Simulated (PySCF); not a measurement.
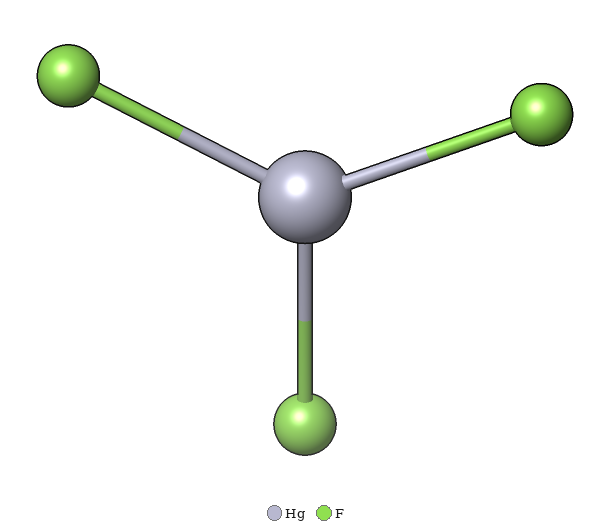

State: charge −1, singlet. Computed geometry: B3LYP/def2-SVPD with core potentials optimisation. Level of theory: RKS-based B3LYP, Hg def2-SVPD with ECP60, F def2-SVPD; scalar-relativistic core potentials; density fitting (PySCF 2.14.0).

Predict the main results.

The species is HgF₃⁻.
- HOMO energy (Kohn–Sham orbital): −3.75 eV
- mean static polarisability: 43.1 bohr³
- ideal-gas entropy at 298 K (rigid rotor, harmonic): 346.3 J/(mol K)
- harmonic zero-point energy: 8.9 kJ/mol

Cost: the PySCF run behind this (4 atoms in its input) took 54 s of wall time on 2 threads of Arm Neoverse V1. The host was shared with other jobs, which can slow a run.
